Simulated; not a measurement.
# CH₉GaN₂ (SMILES C[NH2+][GaH2-][NH2]): what the fields show

The calculation's input:

```
crystal:
  periodic: [false, false, false]
  atoms:
    - {symbol: C, position_ang: [-0.266062, -1.817588, -1.048428]}
    - {symbol: Ga, position_ang: [0.581084, -0.002648, 1.291531]}
    - {symbol: "N", position_ang: [0.906509, -1.624751, -0.156015]}
    - {symbol: "N", position_ang: [-0.039363, 1.244511, -0.008336]}
    - {symbol: H, position_ang: [-1.113228, -2.196358, -0.445587]}
    - {symbol: H, position_ang: [-0.065545, -2.525017, -1.879776]}
    - {symbol: H, position_ang: [-0.541215, -0.820939, -1.443746]}
    - {symbol: H, position_ang: [1.726936, -1.329950, -0.705012]}
    - {symbol: H, position_ang: [1.172671, -2.501547, 0.314295]}
    - {symbol: H, position_ang: [2.087301, 0.178969, 1.776113]}
    - {symbol: H, position_ang: [-0.544753, -0.692146, 2.180721]}
    - {symbol: H, position_ang: [-1.002565, 1.574155, 0.130774]}
    - {symbol: H, position_ang: [0.544310, 2.081047, -0.132151]}
basis:
  gaussian: {orbitals: def2-TZVPD}
hamiltonian: {xc: {name: PBE0}}
output: {forces: true, orbitals: {seedname: orbitals}}
```

Command:

```sh
dft run input.yaml --threads 2 --pin off --max-ram 4350MiB --events-out events.jsonl --progress --plain --runs-dir runs
```

Geometry: BLYP-D3(BJ)/def2-SVP.

These are results of isolated molecule in a Gaussian basis; Kohn-Sham density functional theory, functional PBE0, not measurements.

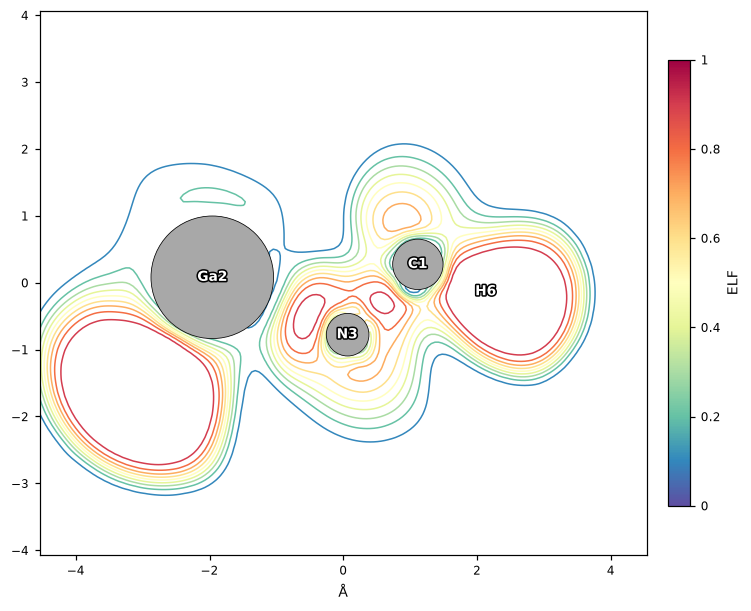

Figure 1. ELF on the plane of atoms C1, N3 and Ga2. Grey discs cover the atomic cores.

What do the fields say about this system?

- The section cuts through C, Ga, N and H sites.
- C–N (1.49 Å): the ELF peaks at about 0.90 between the atoms, as expected for localised, covalent bonding.
- Ga–N (2.20 Å): the ELF peaks at about 0.95 in the valence shell of N, 0.7 Å from its nucleus, and is about 0.35 at the midpoint.
- C–H (1.11 Å): the ELF climbs to about 1 towards the hydrogen, as it does in any bond to H (an ordinary covalent bond to hydrogen).

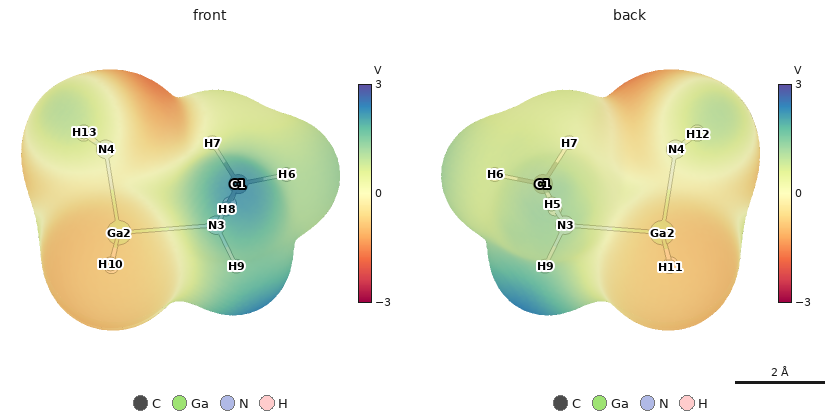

Figure 2. The electrostatic potential painted on the density surface at 0.002 e/bohr³, seen from the front and from behind; the colour scale runs from red (negative) to blue (positive).

Where is the surface potential most negative and most positive?

The most negative region (about −1.5 V) lies over N4, the most positive (about +2.3 V) over H8 and H9. N4 is a likely acceptor of a hydrogen bond.

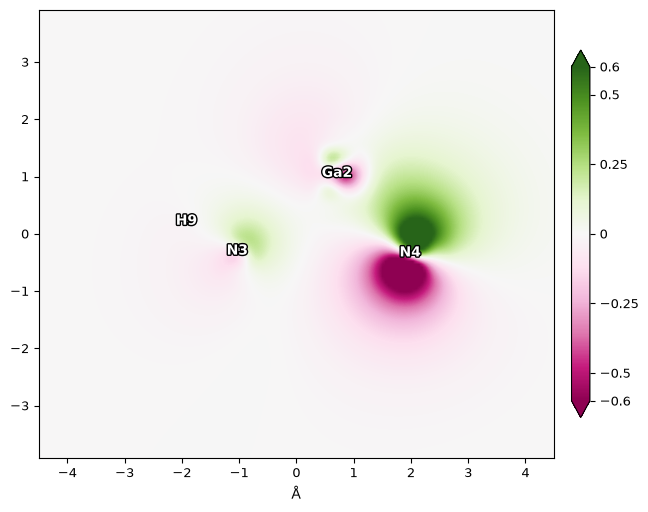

Figure 3. The HOMO on the plane of atoms Ga2, N3 and H9 (values in Å⁻³ᐟ²; the overall sign is arbitrary).

What is the character of this orbital?

Its weight (Hirshfeld) is mainly on N4 (about 70 %) and Ga2 (about 10 %); largely a lone pair of N4. Its energy is −6.42 eV.

Run time: the run behind this (13 atoms in its input) took 35 s (wall time) on 2 threads of AMD EPYC (Zen 3). The host was shared, and the program was a development build.
